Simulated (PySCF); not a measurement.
# ClO3Os (Os(O)3(Cl)+): the cost of one run

Method: B3LYP, Os def2-SVP with ECP60, O def2-SVP, Cl def2-SVP; scalar-relativistic core potentials, no spin–orbit coupling; program: PySCF 2.14.0.

3 further runs of the same task are left out: 1 for a known fault of the program, 2 that didn't finish.

### Step 1. The system as given

5 atoms, charge 1, spin multiplicity 1.

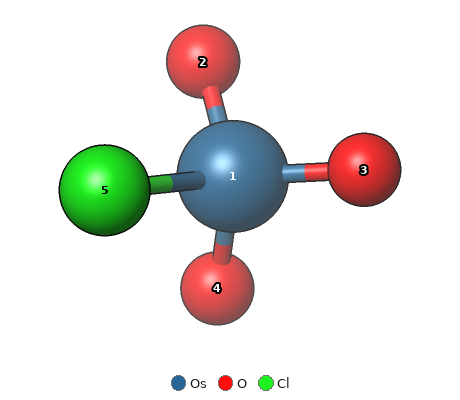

Start geometry, drawn with osmium blue, oxygen red, chlorine green; atoms are numbered from 1 in the order of the file.

Coordinates:

```xyz
5
ClO3Os
Os    0.0000    0.0000    0.0000
O     0.8459    0.8459    0.8459
O    -0.8459   -0.8459    0.8459
O     0.8459   -0.8459   -0.8459
Cl   -1.2564    1.2564   -1.2564
```

Formal oxidation states: Os +8.

### Step 2. SCF at the start, singlet

File run.py (the lines that set the calculation):

```python
mol = gto.M(atom='''
Os     0.00000     0.00000     0.00000
O      0.84590     0.84590     0.84590
O     -0.84590    -0.84590     0.84590
O      0.84590    -0.84590    -0.84590
Cl    -1.25640     1.25640    -1.25640''',
    basis={'Os': 'def2-SVP', 'O': 'def2-SVP', 'Cl': 'def2-SVP'},
    ecp={'Os': 'def2-SVP'},
    charge=1, spin=0)
mf = dft.RKS(mol, xc='B3LYP')
mf.grids.atom_grid = (50, 194)
mf = mf.density_fit()  # fitting sets: Os def2-universal-JKFIT, O def2-universal-JKFIT, Cl def2-universal-JKFIT
mf.conv_tol = 1e-08; mf.max_cycle = 55
mf.kernel(dm0)  # dm0: free metal ions and neutral atoms
```

Launch:

```bash
OMP_NUM_THREADS=2 python run.py
```

**Question.** How long does this run take on 2 threads of Arm Neoverse V2, shared host, and how much memory does it need?

About 1.6 s, with a peak of 0.37 GiB.
